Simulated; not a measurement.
**Wannier-function calculation, with input and output: HfSeS**

System: HfSeS (slab, 3 atoms in the cell).
Method: maximally localised Wannier functions of r2SCAN bands, plane waves, PAW, no spin polarisation.

The geometry comes from this level: r2SCAN. It belongs to a series of runs on one base structure; here: metal d.

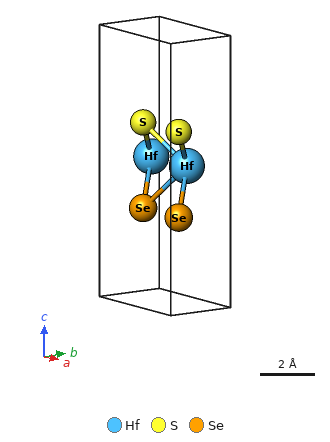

*The structure (ball-and-stick view of the 2 × 1 repeat of the cell, with the vacuum cut short, seen slightly off an axis).*

Near neighbours in the crystal (not all of them lie inside the picture): Hf has 3 S at 2.56 Å and 3 Se at 2.70 Å; S has 3 Hf at 2.56 Å; Se has 3 Hf at 2.70 Å.

### Summary

| quantity | value |
| --- | --- |
| outcome | converged |
| electrons treated | 48 |
| free energy | −22121.3299 eV |
| total spread of the Wannier functions | 23.359 Å² |
| Fermi energy | −6.946 eV |
| gap on the k-point mesh | 1.36 eV |
| hardware | 1 × NVIDIA H100 80GB HBM3, 2 threads of AMD EPYC (Zen 3), 1656 GiB of memory available, shared host |
| wall time | 45 s (CPU time 12 s) |
| peak memory | 1.7 GiB |

### Notes

Warnings of the run: the exchange-correlation potential is rough where the density is thin. Spin–orbit coupling is left out, which matters for Hf.

### Input
```yaml
crystal:
  lattice:
    - [3.6046180484, 0.0, 0.0]
    - [-1.8023090242, 3.1216908008, 0.0]
    - [0.0, 0.0, 31.1269876384]
  atoms:
    - { symbol: Hf, position: [0.3333333333, 0.6666666667, 0.291482152] }
    - { symbol: S, position: [0.6666666667, 0.3333333333, 0.3395893063] }
    - { symbol: Se, position: [0.6666666667, 0.3333333333, 0.2363430282] }
  periodic: [true, true, false]
kpoints:
  mp_grid: { grid: [6, 6, 1] }
  band_path:
    path:
      - [0, 0, 0]
      - [0.5, 0, 0]
      - [0.3333333333333, 0.3333333333333, 0]
      - [0, 0, 0]
    npoints: 10
hamiltonian:
  xc: r2scan
scf:
  occupations: { method: fixed }
  n_extra_bands: 6
output:
  forces: false
  stress: false
  eigenvalues: true
  wannier:
    kmesh: [6, 6, 1]
    projections: [{ species: Hf, l: d, shell: 5 }]
    minimise: true
    write_hr: true
    conv_tol: 1.0e-08
    max_iter: 3000
  write_density: true
  write_potential: true
  elf: true
  volumetric_format: npy
```

### File wannier.win
```
! dft wannier90 interface
! projections by site (counted from 0) and shell: 0 5D
! states of the run's bands (counted from 1): 25-29
! their least projectability: 0.1986
num_bands = 5
num_wann  = 5
num_iter  = 2000
conv_tol = 1e-8
conv_window = 5
guiding_centres = true
write_hr = true

begin unit_cell_cart
Ang
       3.6046180483686583                      0.0                      0.0
      -1.8023090241843291       3.1216908008271425                      0.0
                      0.0                      0.0            31.1269876384
end unit_cell_cart

begin atoms_frac
Hf        0.3333333333333333       0.6666666666666666              0.291482152
S         0.6666666666666666       0.3333333333333333             0.3395893063
Se        0.6666666666666666       0.3333333333333333             0.2363430282
end atoms_frac

mp_grid = 6 6 1
```

### Log
```
scf.n_extra_bands = 6 over 24 filled bands (N_el = 48.0): the run solves 30 bands
Engine: dft, x86_64-unknown-linux-gnu
Pseudopotentials: kind: paw
Pseudopotential: Hf, paw, valence charge 26, recommended cutoff 500 eV (meta_gga), Hf.paw
Pseudopotential: S, paw, valence charge 6, recommended cutoff 500 eV (meta_gga), S.paw
Pseudopotential: Se, paw, valence charge 16, recommended cutoff 500 eV (meta_gga), Se.paw
Functional definition: r2SCAN
  parameter k0 = 0.174
  parameter k1 = 0.065
  parameter a1 = 4.9479
  exchange = r2scan_x(k0 = k0, k1 = k1, a1 = a1)
  correlation = r2scan_c
Crystal: 3 atoms, lattice volume = 350.257 Å³
Basis set: ecut = 500 eV, 9005 PW (Γ), exchange–correlation on 108×108×960 points (64 copies of the dense FFT grid, shifted against one another)
Bands: 30, of which v1, the nominal top of the filled ones, is band 24 counted from 1 (23 counted from 0)
Symmetry: 6 space group operations
Space group: P3m1 (ITA 156), of the structure as read, at distance tolerance 7.0e-5 Å
k-points: 7 of 36 (time reversal used)
Non-local potential: Hf, projectors of the file, l = 0: 3, l = 1: 2, l = 2: 2, l = 3: 3
Non-local potential: S, projectors of the file, l = 0: 2, l = 1: 2, l = 2: 2
Non-local potential: Se, projectors of the file, l = 0: 2, l = 1: 2, l = 2: 3, l = 3: 1
PAW form: soft (Blöchl's): semilocal exchange-correlation on the pseudo side does not see the compensation charge
PAW frozen core: Hf, regenerated for the run's functional (the file was generated under x = pbe(κ = 0.804, μ = 0.2195149727645171), c = pbe(β = 0.06672455060314922))
PAW frozen core: S, regenerated for the run's functional (the file was generated under x = pbe(κ = 0.804, μ = 0.2195149727645171), c = pbe(β = 0.06672455060314922))
PAW frozen core: Se, regenerated for the run's functional (the file was generated under x = pbe(κ = 0.804, μ = 0.2195149727645171), c = pbe(β = 0.06672455060314922))
PAW one-centre angular grid: Hf, 974 points (default); XC on 160 Gauss nodes
PAW one-centre angular grid: S, 302 points (default); XC on 160 Gauss nodes
PAW one-centre angular grid: Se, 590 points (default); XC on 160 Gauss nodes
Initial density: superposition of atomic densities (neutral atoms: chi_scale 0, normalization atom), corrected by the library's trained network
Initial wavefunctions: pseudopotential atomic-orbital guess
Functional: x = r2scan, c = r2scan; τ floored in thin density (d = 2e-4 eV/Å³)
SCF iter   1: F=—  HF=-22121.320205 eV  |F-HF|=—  |Δ(HF+E_count)|=         —  Δρ=3.83e-3  dr2=1.52e-1  dr2_τ=5.66e-2  ethr=1.77e-3  ⟨swp⟩=6.9  Hψ=948  notcnv=0  defer=27
preconditioner: auto → Resta (q_TF=auto, 1.959 Å⁻¹)  ε∞=1.7  [insulator: Δε(μ)=1.488 eV  Ē_g=13.075 eV  n_scr=18 (ndim 8)  ℏωp=10.9 eV  f_vac=0.783  ε∞_Penn≈1.7  vacuum switching on, ρ_ref=1.2e-2 e/Å³]
SCF iter   2: F=—  HF=-22121.357901 eV  |F-HF|=—  |Δ(HF+E_count)|=   3.77e-2  Δρ=3.21e-3  dr2=3.23e-1  dr2_τ=5.21e-3  ethr=3.17e-4  ⟨swp⟩=4.3  Hψ=560  notcnv=0  defer=28
SCF iter   3: F=—  HF=-22121.329478 eV  |F-HF|=—  |Δ(HF+E_count)|=   2.84e-2  Δρ=1.65e-3  dr2=3.04e-2  dr2_τ=6.39e-4  ethr=3.17e-4  ⟨swp⟩=4.0  Hψ=311  notcnv=0  defer=27
SCF iter   4: F=—  HF=-22121.328329 eV  |F-HF|=—  |Δ(HF+E_count)|=   1.15e-3  Δρ=9.27e-4  dr2=2.74e-3  dr2_τ=8.80e-5  ethr=6.34e-5  ⟨swp⟩=2.4  Hψ=329  notcnv=0  defer=27
SCF iter   5: F=—  HF=-22121.329786 eV  |F-HF|=—  |Δ(HF+E_count)|=   1.46e-3  Δρ=2.66e-4  dr2=5.95e-4  dr2_τ=3.20e-5  ethr=5.71e-6  ⟨swp⟩=3.0  Hψ=423  notcnv=0  defer=27
SCF iter   6: F=—  HF=-22121.329765 eV  |F-HF|=—  |Δ(HF+E_count)|=   2.06e-5  Δρ=1.40e-4  dr2=1.06e-4  dr2_τ=2.81e-6  ethr=1.24e-6  ⟨swp⟩=2.6  Hψ=391  notcnv=0  defer=27
SCF iter   7: F=—  HF=-22121.329642 eV  |F-HF|=—  |Δ(HF+E_count)|=   1.23e-4  Δρ=5.13e-5  dr2=3.28e-5  dr2_τ=1.02e-6  ethr=2.20e-7  ⟨swp⟩=3.7  Hψ=456  notcnv=0  defer=28
SCF iter   8: F=—  HF=-22121.329859 eV  |F-HF|=—  |Δ(HF+E_count)|=   2.17e-4  Δρ=2.28e-5  dr2=6.97e-6  dr2_τ=3.44e-8  ethr=6.84e-8  ⟨swp⟩=2.1  Hψ=248  notcnv=0  defer=28
SCF iter   9: F=—  HF=-22121.329859 eV  |F-HF|=—  |Δ(HF+E_count)|=   5.83e-7  Δρ=3.41e-6  dr2=1.45e-7  dr2_τ=7.60e-10  ethr=1.45e-8  ⟨swp⟩=3.7  Hψ=395  notcnv=0  defer=28
SCF iter  10: F=-22121.329858 eV  HF=-22121.329858 eV  |F-HF|=3.82e-10  |Δ(HF+E_count)|=   1.08e-8  Δρ=7.15e-7  dr2=2.06e-9  dr2_τ=3.11e-10  ethr=2.08e-10  ⟨swp⟩=20.6  Hψ=1341  notcnv=0
SCF 1 converged in 10 iterations: F = -22121.329858 eV  dr2 = 2.06e-9
  greatest PAW one-centre occupation: 1.000 electrons in one spin orbital (limit 2), on the Se atom at site 2 (counted from 0), in its partial waves of l = 2
```

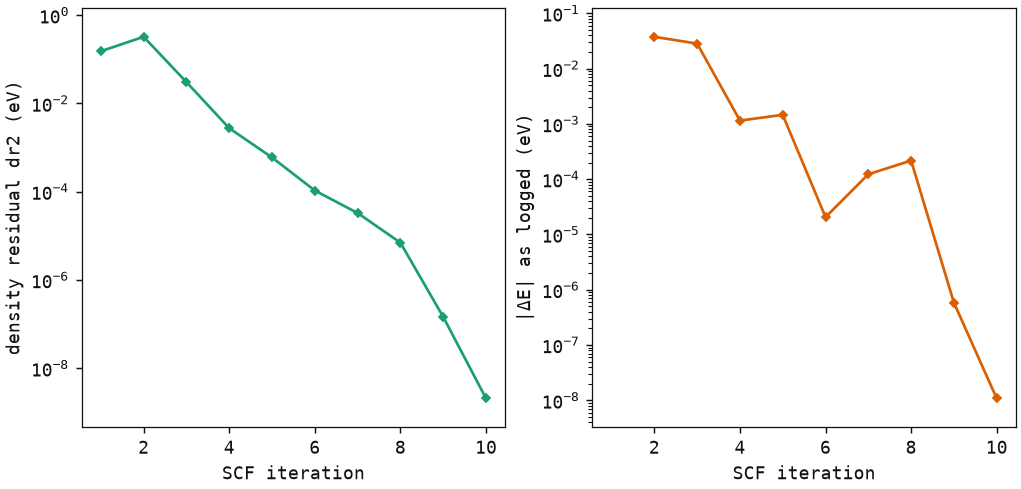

*Convergence of the self-consistent field: density residual dr2 and size of the energy change against the SCF iteration.*

The residual comes down, with one marked jump up, by a factor of about 2, at step 2.

```
NSCF: frozen V_eff on 31 k-points, pencils in batches of 32, up to order 132
NSCF: frozen V_eff on 10 k-points, pencils in batches of 32, up to order 120
the Wannier pass solved 10 of the 36 points of its mesh, and has the states at the others by symmetry: states obtained by the crystal's operations at points that were solved too leave a residual of 1.52e-13 eV (read by the count's bands and the next), within 8.33e-6 eV
NSCF: frozen V_eff on 10 k-points
the Wannier pass solved 10 of the 36 points of its mesh, and has the states at the others by symmetry: states obtained by the crystal's operations at points that were solved too leave a residual of 2.56e-13 eV (read by the count's bands and the next), within 8.33e-6 eV
WARN: The output density's exchange-correlation potential varies sharply where the density is thin. Do not read a vacuum level from v_tot or v_xc, or from such a field of the output density. On a cell that repeats whose density bears no net charge and no dipole along the vacuum's axis use v_es (v_loc + v_h of the components); under efield.dipole_correction with no amplitude use v_es + v_field, which holds any external_charges[].barrier, or the levels of the report's work_function block, which leave it out; under a non-zero efield.amplitude the vacuum is tilted and has no level; on a cell that repeats and bears such a dipole with no correction it is tilted too, and efield.dipole_correction with no amplitude gives each side of its ramp a level where efield: is served; in a cell that repeats whose density bears a net charge (total_charge, or a fill off its count) it is curved and has none; of a slab under crystal.periodic whose density bears no net charge use v_es, which has a level on each side, short of where the two are joined; of another it falls or rises all the way out and has none; of a slab beside external_charges read slab_vacuum_level instead, which it has where they leave it neutral. The grid or the basis barely resolves most such structure, and the values can differ between equally converged runs; as a rule a tighter scf.convergence.dr2_threshold does not remove it. Where the density itself ripples (under the LDA too) a higher basis.ecutwfc lessens it. The files hold the spikes' plane waves up to the density's cutoff. Files: v_tot_of_output_density and the like, and their columns of v_z.tsv (output.write_potential); v_xc_of_output_density and the like, and their columns of v_comp_z.tsv (output.write_potential_components). Measured: with its Gaussian average of σ = 0.25 Å subtracted twice, the exchange-correlation potential is over 0.1 eV at 869 of the grid points where the equally averaged density (valence and model cores) is under 1e-3 e/Å³, and 0.277 eV at the most among them, at an averaged density of 9.2e-4 e/Å³. The input density's (outcome.potential() and, of a run that writes arrays, v_tot and v_xc) is over 0.1 eV, so measured, at 861 points of its own thin density, 0.278 eV at the most. See output.write_potential in the manual, Limitations
SCF converged after 10 iterations
Free energy (F): -22121.329858 eV
Harris-Foulkes:  -22121.329858 eV  (|F-HF|=3.82e-10)
Internal energy: -22121.329858 eV  (E = F + TS)
E sigma→0 (E₀):  -22121.329858 eV
Fermi energy:    -6.946252 eV
--- Per-component energies (eV) ---
  E_band       = -1350.897752
  E_kinetic    = 647.265882
  E_local      = -127862.527954  (includes V_loc(G=0)·N_el)
  E_nonlocal   = -1815.979243
  E_hartree    = 63261.512235
  E_xc         = -473.353545
  E_vxc        = -493.450749  (∫ρ·V_xc dr)
  E_paw        = -9485.068745  (= ΣΔE_a)
  E_vpaw       = 1626.556627  (= ΣTr[D̂ρ^β])
  E_aug_tail   = -0.000209  (compensation charges beyond the density's cutoff)
  E_vtau       = 24.206208  (kinetic-family band-sum trace: ∫τ·v_τ [+ j·A + Jᵃ·Aᵃ] dr)
  E_ewald      = 53608.374735
  E_core_change = -1.553015  (= ΣΔE_core)
  E_smearing   = -0.000000  (= −TS)
  E_closure    = -0.000000  (closes the sum)
  Σ components = -22121.329858   (vs F -22121.329858, Δ=0.00e0)
--- Band table (eV; the first three rows and the last of 7) ---
  k-point 0: bands = ["-70.3179", "-53.5894", "-53.5894", "-53.5596", "-53.5596", "-53.5458", "-38.2658", "-38.2658", "-38.2603", "-20.1783", "-18.9663", "-18.7582", "-18.7563", "-18.7327", "-18.7327", "-18.7099", "-18.7099", "-18.5550", "-11.0491", "-8.5893", "-8.5893", "-7.2666", "-6.9833", "-6.9833", "-3.8821", "-2.4871", "-2.4871", "-2.2994", "-2.2994", "-1.8581"]
  k-point 1: bands = ["-70.3161", "-53.5894", "-53.5890", "-53.5597", "-53.5596", "-53.5456", "-38.3170", "-38.2774", "-38.2492", "-19.9068", "-18.9361", "-18.7643", "-18.7523", "-18.7292", "-18.7283", "-18.7106", "-18.7076", "-18.4981", "-10.6998", "-9.4204", "-8.5140", "-8.0707", "-7.2918", "-6.9995", "-4.5333", "-2.6008", "-2.4664", "-2.1963", "-1.7921", "-0.4532"]
  k-point 2: bands = ["-70.3124", "-53.5893", "-53.5883", "-53.5599", "-53.5597", "-53.5453", "-38.4176", "-38.3005", "-38.2270", "-19.3348", "-18.8893", "-18.7760", "-18.7524", "-18.7220", "-18.7181", "-18.7118", "-18.6789", "-18.3399", "-10.7785", "-9.8579", "-9.3718", "-8.6756", "-7.4126", "-7.1654", "-5.4963", "-2.3430", "-2.1370", "-1.5778", "-0.8140", "0.5990"]
  k-point 6: bands = ["-70.3096", "-53.5885", "-53.5884", "-53.5601", "-53.5598", "-53.5450", "-38.4231", "-38.3877", "-38.2104", "-18.9876", "-18.8100", "-18.7857", "-18.7692", "-18.7209", "-18.7175", "-18.7135", "-18.5823", "-18.1425", "-10.4840", "-10.3683", "-9.5905", "-9.3997", "-8.5735", "-7.3740", "-4.7587", "-3.1924", "-1.1275", "-0.9451", "-0.2505", "1.0889"]
Wannier search: line search 1 of at most 3000: gauge-dependent spread (as the search counts it) 1.4292708 Å², largest recent change 1.7e-1 Å² and fall left 2.8e-4 Å² against conv_tol 1.0e-8 Å², 0 stops escaped
```

### File wannier.spreads.toml
```
omega_i_ang2 = 21.96900213796941
omega_d_ang2 = 0.1393267069929943
omega_od_ang2 = 1.250217349194356
omega_total_ang2 = 23.358546194156762
least_projectability = 0.19862894238335063
b_vectors_match_mmn = true
n_iter = 41
converged = true
rejected_fitted_steps = 0

[[wannier]]
r = [0.000026365748422382593, 1.871340388853258, 9.122532792597166]
spread = 4.160110220624176

[[wannier]]
r = [-0.18174569499909993, 2.186014575309633, 9.122154654208284]
spread = 4.160121196959267

[[wannier]]
r = [0.18175262183499016, 2.1859882057698568, 9.122326220379263]
spread = 4.160170729792469

[[wannier]]
r = [-0.09922334160153716, 1.723511413542156, 8.916869308941928]
spread = 5.439038436276192

[[wannier]]
r = [0.09356798853571735, 2.448527846469929, 8.916806588272197]
spread = 5.439105610504441

[[curvature_check]]
after_line_search = 13
omega_tilde_before_ang2 = 1.4203812455340141
krylov_steps = 39
lowest_ritz_value_ang2 = -0.09874738793285266
residual_ang2 = 9.11437875176335e-18
settled = true
first_negative_step = 4
curvature_along_ang2 = -0.09874738738097229
angle_rad = 0.6123211457578893
omega_tilde_after_ang2 = 1.4040628797499104
outcome = "escaped"

[[curvature_check]]
after_line_search = 29
omega_tilde_before_ang2 = 1.3895446613379094
krylov_steps = 40
lowest_ritz_value_ang2 = -4.410273910870949e-5
residual_ang2 = 6.846334233256662e-17
settled = true
first_negative_step = 12
curvature_along_ang2 = -4.410273910870949e-5
angle_rad = 0.06077087664020173
omega_tilde_after_ang2 = 1.389544588095268
outcome = "escaped"

[[curvature_check]]
after_line_search = 35
omega_tilde_before_ang2 = 1.3895445081955862
krylov_steps = 39
lowest_ritz_value_ang2 = -3.312963025587735e-5
residual_ang2 = 3.3906333107128373e-16
settled = true
first_negative_step = 12
curvature_along_ang2 = -3.312963025587736e-5
angle_rad = 0.07014038194776957
omega_tilde_after_ang2 = 1.3895441976667446
outcome = "escaped"

[[curvature_check]]
after_line_search = 41
omega_tilde_before_ang2 = 1.3895440561873502
krylov_steps = 40
lowest_ritz_value_ang2 = -5.97664624674576e-7
residual_ang2 = 9.66159383230944e-18
settled = true
first_negative_step = 14
curvature_along_ang2 = -5.976646246745762e-7
angle_rad = 0.0
omega_tilde_lowest_ang2 = 1.3895440561873502
outcome = "no-descent"
```

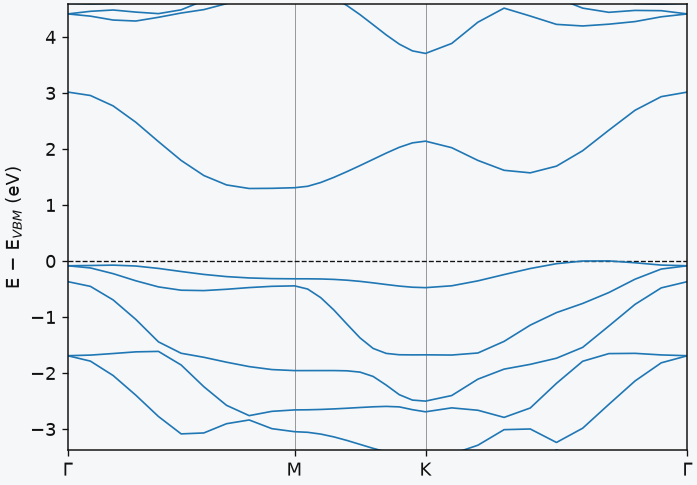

*Band structure along Γ–M–K–Γ, with energies from the valence-band top.*

There is a gap of 1.29 eV on this path, indirect, from between K and Γ to between Γ and M.

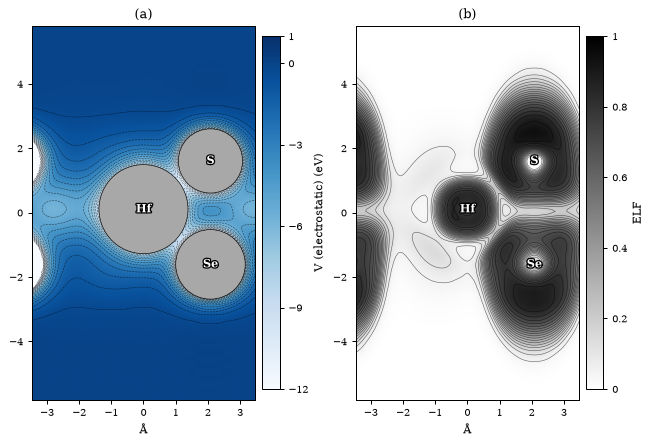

*(a) electrostatic potential energy of an electron; (b) ELF on the (110) plane of the calculation cell, a cut from vacuum to vacuum. Grey discs, where drawn, cover atomic cores.*

The section cuts through Hf, S and Se sites. Hf–S (2.56 Å): the ELF is about 0.45 at the midpoint. Hf–Se (2.70 Å): the ELF is about 0.55 at the midpoint. The strong features right at Hf lie inside the PAW spheres (semicore, d or f shells) and say nothing about bonding. Core electrons are frozen (PAW), so the fields are smoothed inside the atomic spheres.

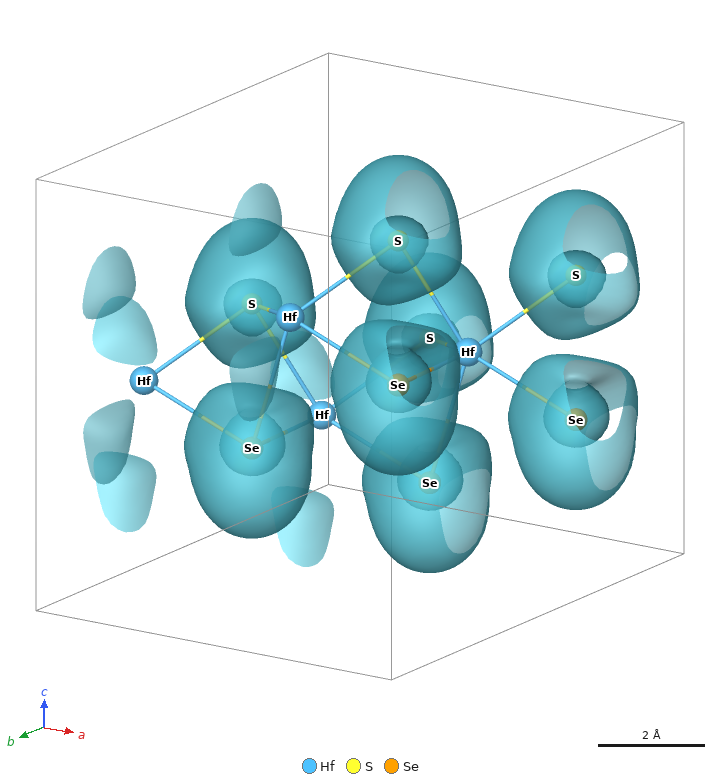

*Isosurface of the electron localisation function at 0.7 (cyan), seen at an oblique angle. Core shells and regions of very low density are left out. Sticks mark near contacts.*

Counts are for one cell; the picture repeats the cell along the surface. Along the contacts the grid gives the following. Hf–S (2.56 Å): the ELF is about 0.45 at the midpoint. Hf–Se (2.70 Å): the ELF is about 0.55 at the midpoint.
